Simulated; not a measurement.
# Amorphous CGe₈Sb₈Te₂₀: pair distribution functions

Amorphous CGe₈Sb₈Te₂₀ at 5.70 g/cm³. 74 atoms were held at 1600 K for 0.7 ps with the machine-learned potential MACE-MP-0b2 and cooled to 300 K within 2.7 ps, a quench that leaves the atoms little time to order. After that the atoms were relaxed with PBE+D3(BJ) in the fixed cell. The density is an input, not a result. g(r) compares the number of pairs at each distance with that of a uniform spread of atoms; distances are smeared by 0.05 Å. Other pairs aren't drawn.

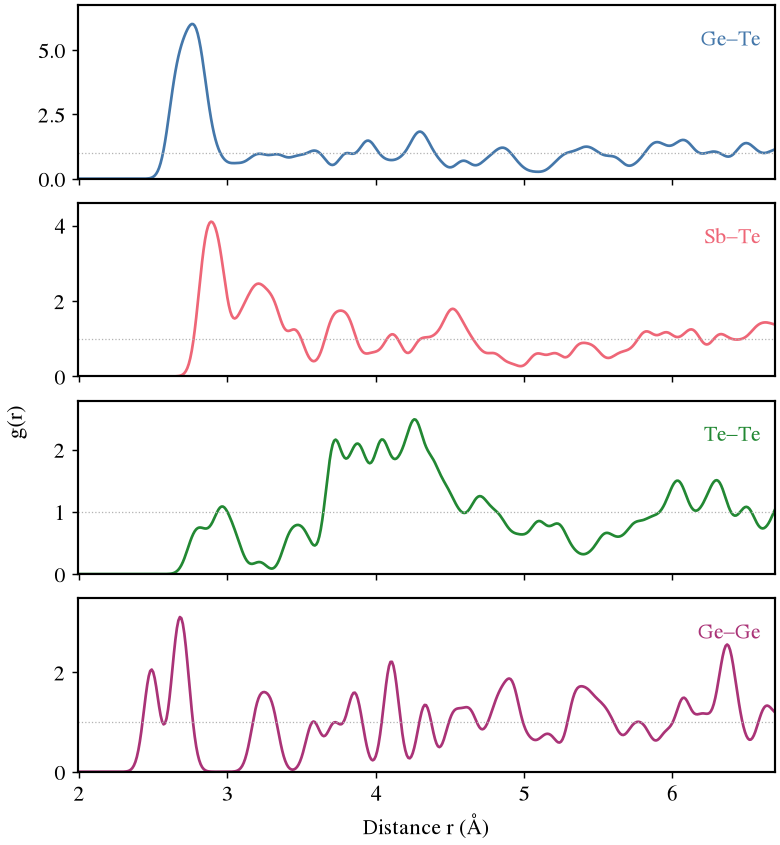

g(r) of Ge–Te peaks at 2.8 Å. The first shell has no sharp end: counted to 3.1 Å, a Ge atom has 2.6 Te neighbours on average, and 0.1 Å less or more makes that 2.5 or 2.8. g(r) of Sb–Te peaks at 2.9 Å. The first shell has no sharp end: counted to 3.6 Å, a Sb atom has 3.4 Te neighbours on average, and 0.1 Å more makes that 3.7. The curves end at 6.7 Å, half the width of the periodic box.

Values given without a source come from calculations.

Measured cost: 2.9 min on 8 threads of Arm Neoverse V2, shared host (relaxation of atoms, PBE+D3(BJ), Ge8Sb8Te20C, 74 atoms, k-mesh 1×1×1, cutoff 420 eV).
